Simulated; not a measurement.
# H₅NOSi (SMILES N[SiH2]O): what the fields show

```xyz
8

N    -1.8863   -0.8393   -2.4272
O     0.1527   -1.8762   -0.8051
Si   -1.4888   -1.5937   -0.9400
H    -1.5442    0.0916   -2.6375
H    -1.9477   -1.3999   -3.2693
H    -2.2498   -2.8784   -0.9033
H    -1.9122   -0.7061    0.1874
H     0.4899   -2.0596    0.0765
```

Geometry: PBE0-D3(BJ)/def2-SVP.

Theory: isolated molecule in a Gaussian basis; Kohn-Sham density functional theory, functional PBE0.

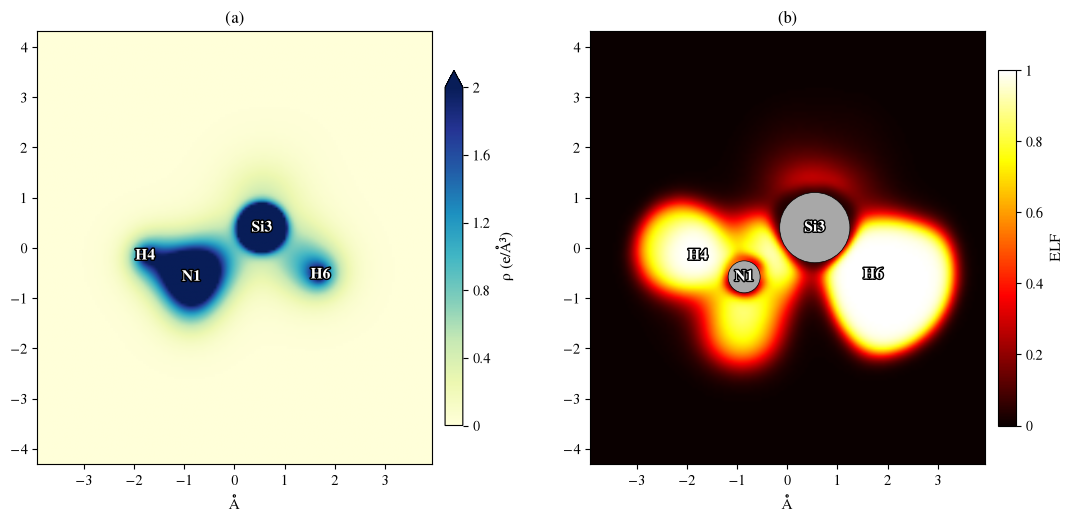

Figure 1. (a) electron density; (b) electron localisation function on the plane of atoms N1, Si3 and H6. Grey discs cover the atomic cores in the ELF map.

Q: What does the map show?

A:
- The plane passes through N, Si and H nuclei.
- Si–N (1.71 Å): ρ at the midpoint is about 1.1 e/Å³; the ELF peaks at about 0.90 between the atoms; a polar covalent bond.
- N–H (1.01 Å): ρ at the midpoint is about 2.8 e/Å³; the ELF climbs to about 1 towards the hydrogen, as it does in any bond to H: an ordinary covalent bond to hydrogen.
- Si–H (1.49 Å): the density is about 0.82 e/Å³ at the midpoint; the ELF climbs to about 1 towards the hydrogen.

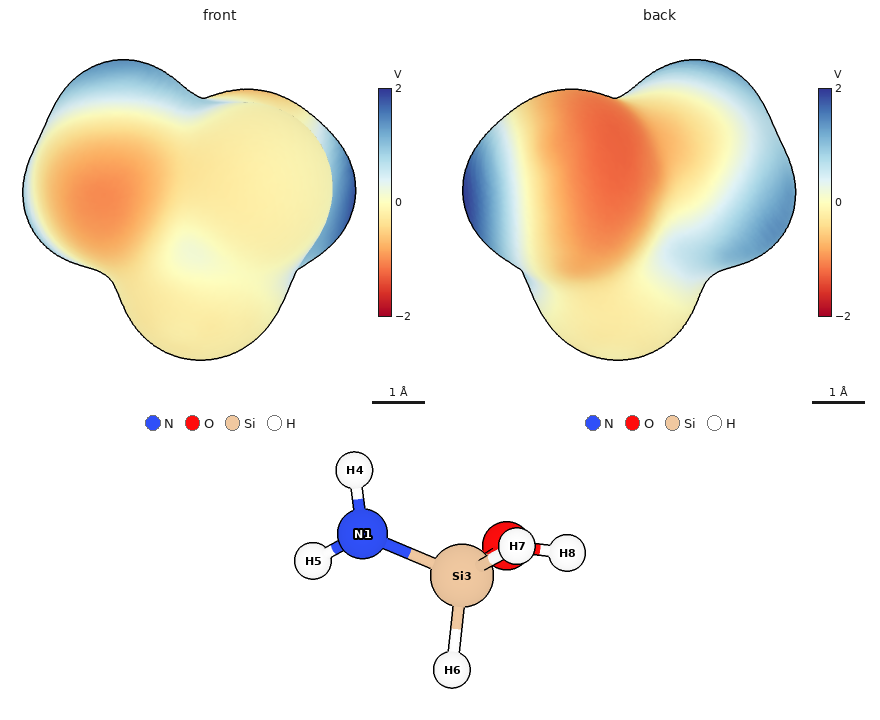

Figure 2. The electrostatic potential painted on the density surface at 0.001 e/bohr³, seen from the front and from behind; red is negative and blue positive. The bare structure is drawn below in the same view.

Q: Which sites attract a positive test charge, and which a negative one?

A: A positive charge is drawn to the negative regions and a negative charge to the positive ones. The most negative region (about −1.2 V, or −28 kcal/mol for a unit charge) lies over O2, the most positive (about +1.9 V, or +44 kcal/mol for a unit charge) over H8. O2 is a likely acceptor of a hydrogen bond.

Q: What dipole moment does the calculation give?

A: Its dipole moment is 0.38 D.

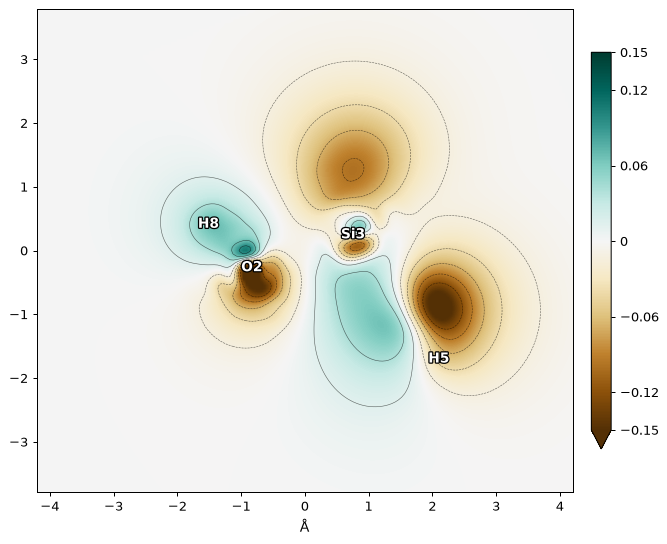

Figure 3. The HOMO−1 on the plane of atoms Si3, O2 and H8 (values in Å⁻³ᐟ²; the overall sign is arbitrary).

Q: Describe this orbital and give its energy.

A: By Hirshfeld shares it lies mainly on O2 (about 40 %), Si3 (about 20 %), H6 (about 20 %) and H7 (about 15 %). Its energy is −8.53 eV.

Time and hardware: the run behind this (8 atoms in its input) took 6 s of wall time on one thread of Arm Neoverse V1. Command: `dft run input.yaml --threads 1 --pin off --max-ram 2610MiB --events-out events.jsonl --progress --plain --runs-dir runs`. The host was shared, so the time is rough. The program was a development build.
